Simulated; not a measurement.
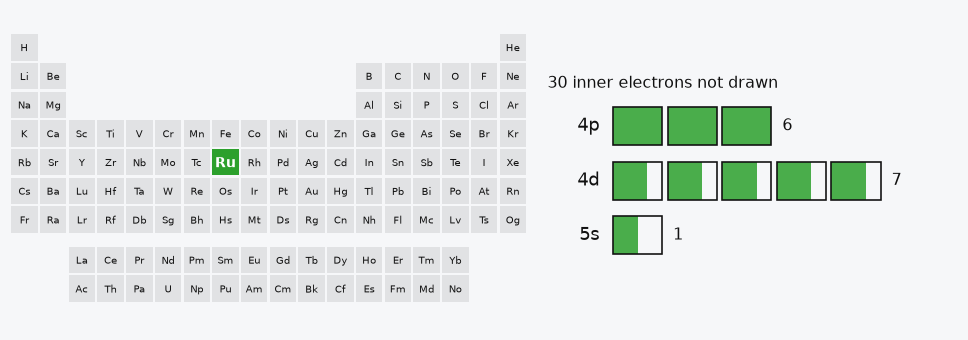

**Figure 1.** Left, the place of ruthenium in the periodic table; right, the outer shells as the input fills them: a box for each of the 2l + 1 orbitals, shaded by the share of the shell that is filled, with the electron count at the right.

# Ru: atomic calculation

System: a free Ru atom in the configuration [Kr] 4d7 5s1.
Method: scalar-relativistic Kohn-Sham, r2SCAN, spin-unpolarised, spherical densities, finite nucleus (the in-house radial solver).

The input:
```
Z 44
configuration [Kr] 4d7 5s1
relativity scalar-relativistic
functional r2scan,r2scan
spin unpolarised
nucleus finite rms 4.4809 fm
c 137.035999084
```

Energies in input and log are in hartree, lengths in bohr (the nuclear radius in fm).

Output:
```
1s      1   2.0000        -807.86954202
2s      1   2.0000        -116.63203497
2p      1   6.0000        -104.35870157
3s      1   2.0000         -20.74568453
3p      1   6.0000         -16.67542121
3d      1  10.0000         -10.14463012
4s      1   2.0000          -2.88687901
4p      1   6.0000          -1.75786025
4d      1   7.0000          -0.19370243
5s      1   1.0000          -0.15271238
Etot -4531.2961106492285
Ekin 4685.83411981306
Encl -10930.587130495227
Eh 1847.2831227204483
Exc -133.82622268750976
err 3.3490163198848115e-07
it 13
```

Slater integrals of the outer shells (hartree):

```
 integral   value
F0(5s,5s)  0.2668
F0(5s,4d)  0.3273
G2(5s,4d)  0.0638
F0(5s,4p)  0.3432
G1(5s,4p)  0.0183
F0(5s,4s)  0.3458
G0(5s,4s)  0.0117
F0(4d,4d)  0.5438
```

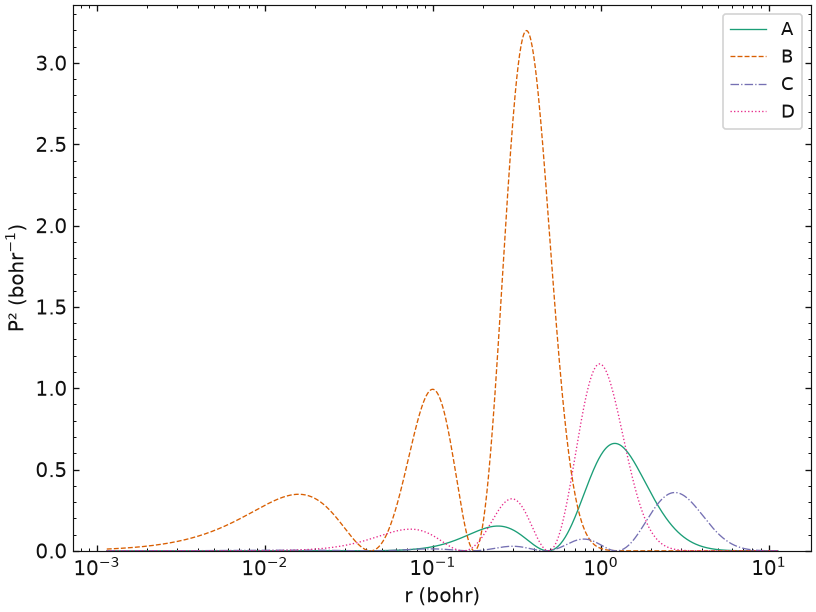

**Figure 2.** The radial probability densities P² of 4d, 5s, 4p and 3s. A is 4d; B is 3s; C is 5s; D is 4p. 3s: outer maximum at 0.361 bohr, ⟨r⟩ = 0.402 bohr, 2 nodes, eigenvalue −564.5 eV; 4p: outer maximum at 0.984 bohr, ⟨r⟩ = 1.13 bohr, 2 nodes, eigenvalue −47.8 eV; 4d: outer maximum at 1.21 bohr, ⟨r⟩ = 1.69 bohr, 1 node, eigenvalue −5.27 eV; 5s: outer maximum at 2.76 bohr, ⟨r⟩ = 3.39 bohr, 4 nodes, eigenvalue −4.16 eV.

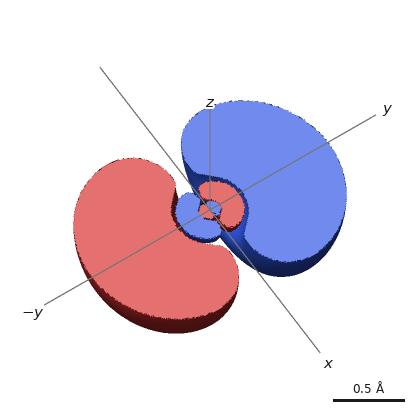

**Figure 3.** One occupied orbital is shown. The surface of constant |ψ| that holds about 90 % of the electron is drawn, blue where ψ is positive and red where it is negative, with the half in front of the xy plane cut away and the cut face painted. The radial function comes from the spherical calculation and is multiplied by a real spherical harmonic; the overall sign is chosen so that the largest lobe of P(r) is positive; at the scalar-relativistic level it is the large component. It is 4p(y). It has the nodal plane xz and 2 radial nodes, at r = 0.151 and 0.488 bohr. The outermost maximum of P² lies at 0.984 bohr, ⟨r⟩ = 1.13 bohr, 90 % of the charge lies within 1.68 bohr, and the eigenvalue is −47.8 eV, with 6 electrons in the shell.

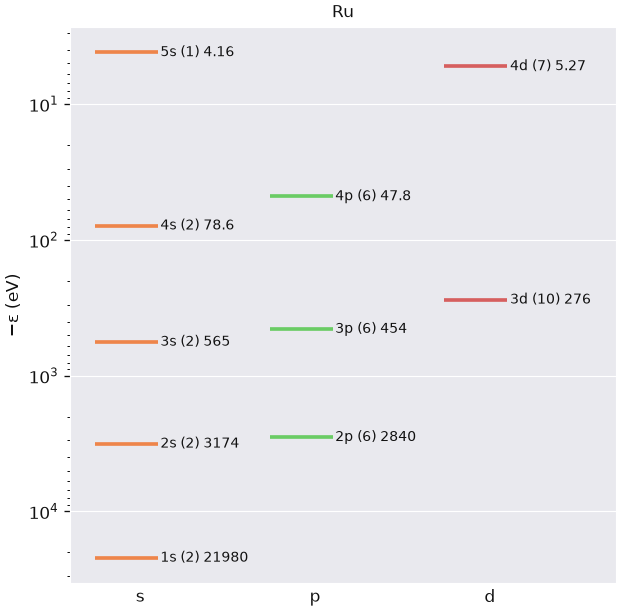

**Figure 4.** All occupied levels, on a logarithmic scale of binding energy, are drawn (occupations in brackets). The highest occupied level is 5s at −4.16 eV. The highest 6 occupied levels, from the top down, are 5s (−4.16 eV), 4d (−5.27 eV), 4p (−47.8 eV), 4s (−78.6 eV), 3d (−276.0 eV), 3p (−453.8 eV).

Summary:

| quantity | value |
| --- | --- |
| outcome | converged |
| total energy | −4531.2961 hartree |
| kinetic energy | 4685.8341 hartree |
| electron–nucleus energy | −10930.5871 hartree |
| Hartree energy | 1847.2831 hartree |
| exchange–correlation energy | −133.826223 hartree |
| radius at density 0.001 e/bohr³ | 4.51 bohr |
| SCF iterations | 13 |
| hardware | 1 CPU thread, shared host |

The run behind this took 0.11 s of wall time on one thread (processor not recorded).
